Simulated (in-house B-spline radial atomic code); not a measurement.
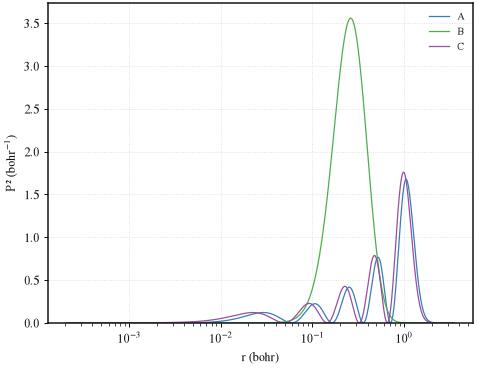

The Am³⁵⁺ ion in the configuration [Kr] 4d10 4f13 6p1 (open shells shared over both j by 2j + 1). All numbers are computed, not measured: Dirac-Hartree-Fock, average of configuration, Fermi nucleus, basis-set limit (an in-house B-spline radial code).

The plot shows the radial probability densities P² (large components) of 6p1/2, 6p3/2 and 4f5/2.

Which curve belongs to which orbital?

Answer. A is 6p3/2; B is 4f5/2; C is 6p1/2. 4f5/2: outer maximum at 0.262 bohr, ⟨r⟩ = 0.313 bohr, 0 nodes, eigenvalue −1565 eV; 6p1/2: outer maximum at 0.986 bohr, ⟨r⟩ = 0.944 bohr, 4 nodes, eigenvalue −765.8 eV; 6p3/2: outer maximum at 1.06 bohr, ⟨r⟩ = 1.00 bohr, 4 nodes, eigenvalue −720.4 eV.

Timing: the run behind this took 0.79 s on one thread (processor not recorded).
